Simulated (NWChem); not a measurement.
# Energy and gradient calculation, with input and output: HF

- system: HF
- method: HF/3-21G, RHF (NWChem 7.3.0)

The geometry comes from this level: PBE0-D4/def2-TZVP.

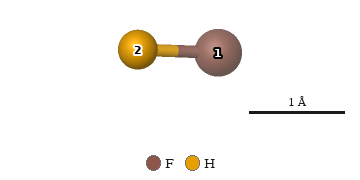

Fig. 1: The input geometry (ball-and-stick view, seen at a tilt; atoms are numbered from 1 in the order of the input).

Key numbers:

```json
{"quantity": "outcome", "value": "converged"}
{"quantity": "total energy", "value": "−99.459880 hartree"}
{"quantity": "basis functions", "value": "11"}
{"quantity": "largest force", "value": "1.077 eV/Å"}
{"quantity": "hardware", "value": "1 thread of Intel Xeon @ 2.90GHz (Ice Lake), 16 GiB of memory available, shared host"}
{"quantity": "wall time", "value": "1.1 s"}
{"quantity": "peak memory", "value": "0.1 GiB"}
```

Input:
```python
from ase import Atoms
from ase.calculators.nwchem import NWChem

atoms = Atoms('FH', positions=[
    [-0.390000, 0.144600, -0.196400],
    [0.390000, -0.144600, 0.196400],
])

calc = NWChem(
    label='fh',
    theory='scf',
    memory='2200 mb',
    basis='3-21G',
    basispar='spherical bse',
    scf={'nopen': '0', 'rhf': None, 'thresh': '1e-08', 'maxiter': '80', 'print': 'low'},
)
atoms.calc = calc

forces = atoms.get_forces()
print("Total energy (eV):", round(atoms.get_potential_energy(), 6))
print("forces (eV/A):")
for s, f in zip(atoms.symbols, forces):
    print(f"{s:2s} {f[0]:10.5f} {f[1]:10.5f} {f[2]:10.5f}")
```

File fh.nwi:
```
title "fh"

permanent_dir fh

scratch_dir fh

start fh

geometry units angstrom nocenter noautosym noautoz
  F  -3.9000000000000001e-01 1.4460000000000001e-01 -1.9639999999999999e-01
  H  3.9000000000000001e-01 -1.4460000000000001e-01 1.9639999999999999e-01
end

memory 2200 mb

basis spherical bse noprint
   * library 3-21G
end

scf
  nopen 0
  rhf
  thresh 1e-08
  maxiter 80
  print low
end

task scf gradient
```

Run as:
```bash
export ASE_NWCHEM_COMMAND="nwchem PREFIX.nwi > PREFIX.nwo"
python run.py
```

Output:
```
Total energy (eV): -2706.441177
forces (eV/A):
F    -0.91341    0.33867   -0.45997
H     0.91341   -0.33867    0.45997
```

File fh.nwo:
```
Northwest Computational Chemistry Package (NWChem) 7.3.0
             --------------------------------------------------------

           Job information
           ---------------

    nwchem branch   = 7.3.0
    use scalapack   = T
    input           = fh.nwi
    prefix          = fh.
    data base       = fh/fh.db
    status          = startup
    nproc           =        1

           Memory information
           ------------------

    heap     =     72089598 doubles =      550.0 Mbytes
    stack    =     72089595 doubles =      550.0 Mbytes
    global   =    144179200 doubles =     1100.0 Mbytes (distinct from heap & stack)
    total    =    288358393 doubles =     2200.0 Mbytes
    verify   = yes
    hardfail = no

           Directory information
           ---------------------

  0 permanent = fh
  0 scratch   = fh

                                NWChem Input Module
                                -------------------

                                        fh
                                        --

 Scaling coordinates for geometry "geometry" by  1.889725989
 (inverse scale =  0.529177249)

                             Geometry "geometry" -> ""
                             -------------------------

 Output coordinates in angstroms (scale by  1.889725989 to convert to a.u.)

  No.       Tag          Charge          X              Y              Z
 ---- ---------------- ---------- -------------- -------------- --------------
    1 F                    9.0000    -0.39000000     0.14460000    -0.19640000
    2 H                    1.0000     0.39000000    -0.14460000     0.19640000

      Atomic Mass
      -----------

      F                 18.998400
      H                  1.007825

 Effective nuclear repulsion energy (a.u.)       5.1769526860

            Nuclear Dipole moment (a.u.)
            ----------------------------
        X                 Y               Z
 ---------------- ---------------- ----------------
    -5.8959450844     2.1860350236    -2.9691374733

            XYZ format geometry
            -------------------
     2
 geometry
 F                    -0.39000000     0.14460000    -0.19640000
 H                     0.39000000    -0.14460000     0.19640000

 ==============================================================================
                                internuclear distances
 ------------------------------------------------------------------------------
       center one      |      center two      | atomic units |  angstroms
 ------------------------------------------------------------------------------
    2 H                |   1 F                |     1.73847  |     0.91996
 ------------------------------------------------------------------------------
                         number of included internuclear distances:          1
 ==============================================================================

                                 NWChem SCF Module
                                 -----------------

                                        fh

  ao basis        = "ao basis"
  functions       =    11
  atoms           =     2
  closed shells   =     5
  open shells     =     0
  charge          =   0.00
  wavefunction    = RHF
  input vectors   = atomic
  output vectors  = fh/fh.movecs
  use symmetry    = F
  symmetry adapt  = F

 Forming initial guess at       0.0s

 Starting SCF solution at       0.0s

       Final RHF  results
       ------------------

         Total SCF energy =    -99.459879575926
      One-electron energy =   -150.134411780473
      Two-electron energy =     45.497579518515
 Nuclear repulsion energy =      5.176952686031

        Time for solution =      0.0s

                              NWChem Gradients Module
                              -----------------------

                         RHF ENERGY GRADIENTS

    atom               coordinates                        gradient
                 x          y          z           x          y          z
   1 F      -0.736993   0.273254  -0.371142    0.017763  -0.006586   0.008945
   2 H       0.736993  -0.273254   0.371142   -0.017763   0.006586  -0.008945

 Task  times  cpu:        0.0s     wall:        0.0s
 Total times  cpu:        0.1s     wall:        0.1s
```
